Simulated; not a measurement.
**CH3F3Hf (SMILES [CH3][Hf]([F])([F])[F]): density, localisation and related maps**

Input

```
crystal:
  periodic: [false, false, false]
  atoms:
    - symbol: C
      position_ang: [-0.119365, -0.640916, 0.928775]
    - symbol: F
      position_ang: [-1.448429, 1.697513, -0.921433]
    - symbol: F
      position_ang: [0.218022, -0.637297, -2.318285]
    - symbol: F
      position_ang: [1.722947, 1.584194, -0.592263]
    - symbol: Hf
      position_ang: [0.111510, 0.598687, -0.867520]
    - symbol: H
      position_ang: [-0.191409, -0.019026, 1.838600]
    - symbol: H
      position_ang: [0.739233, -1.323438, 1.057978]
    - symbol: H
      position_ang: [-1.032508, -1.259717, 0.874147]
basis:
  gaussian:
    orbitals: def2-TZVPD
magnetization:
  spin_polarized: false
hamiltonian:
  xc: pbe0
output: {forces: true, orbitals: {seedname: orbitals}}
```

Command:

```sh
dft run input.yaml --threads 2 --pin off --max-ram 5220MiB --events-out events.jsonl --progress --plain --runs-dir runs
```

Geometry: PBE0-D4/def2-SVP; core potentials replace the inner electrons of Hf.

Level of theory: isolated molecule in a Gaussian basis; Kohn-Sham density functional theory, functional PBE0.

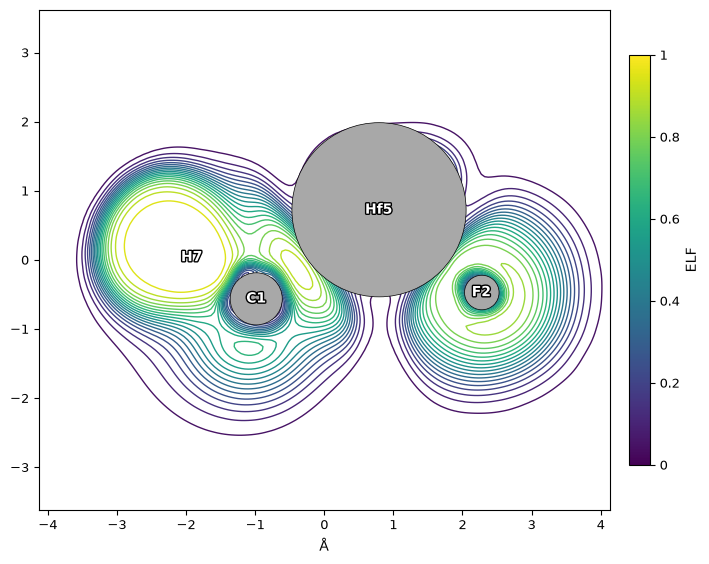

Figure 1. ELF on the plane of atoms C1, Hf5 and F2. Grey discs cover the atomic cores.

Q: Describe what can be read from this map.

A: The plane passes through C, F, Hf and H nuclei. Hf–F (1.91 Å): the ELF peaks at about 0.85 in the valence shell of F, 0.5 Å from its nucleus, and drops to about 0.20 between the two atoms. C–Hf (2.19 Å): the ELF peaks at about 0.95 in the valence shell of C, 0.7 Å from its nucleus, and is about 0.50 at the midpoint. C–H (1.10 Å): the ELF climbs to about 1 towards the hydrogen, as it does in any bond to H: an ordinary covalent bond to hydrogen.

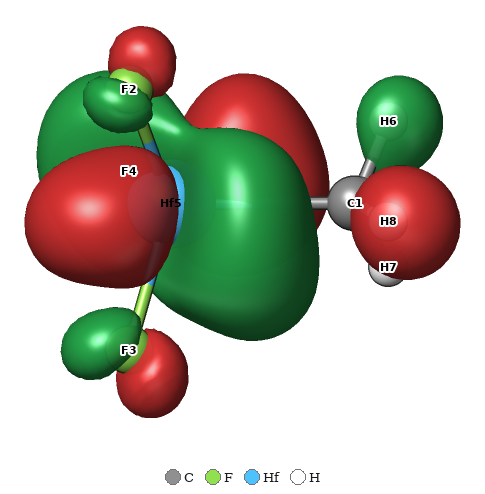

Figure 2. The LUMO at ±0.08 Å⁻³ᐟ² (green and red are the two phases), seen across its widest extent.

Q: Where does this orbital lie, and at what energy?

A: Its weight (Hirshfeld) is mainly on Hf5 (about 70 %). It is one of a degenerate set, so its orientation is arbitrary. Its energy is −0.72 eV.

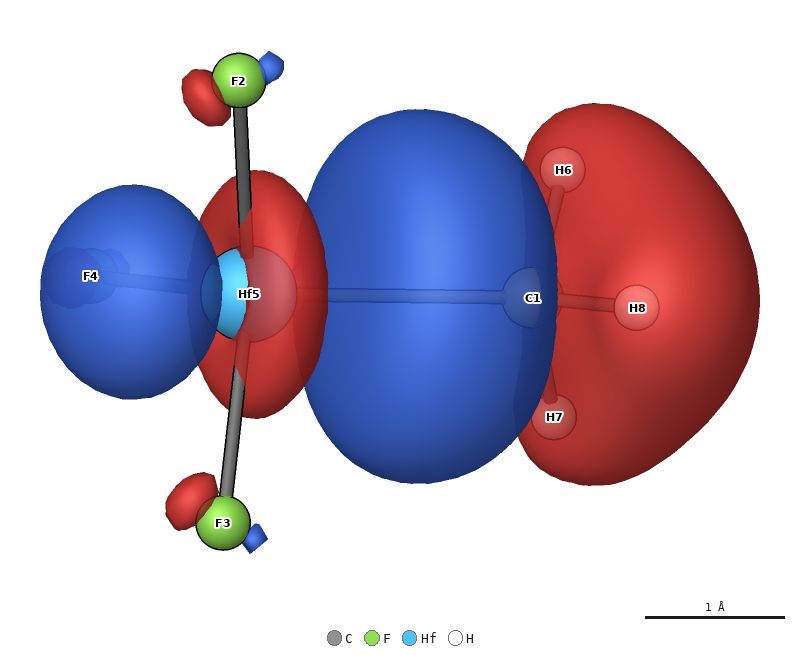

Figure 3. One frontier orbital at ±0.1 Å⁻³ᐟ² (red and blue are the two phases), seen at a tilt.

Q: Which orbital is it: HOMO or LUMO?

A: The HOMO, at −8.57 eV. It lies mainly on C1 (about 55 %) and Hf5 (about 30 %).

Timing: the run behind this (8 atoms in its input) took 8.1 s on 2 threads of Arm Neoverse V1. The host was shared with other jobs. The program was a development build.
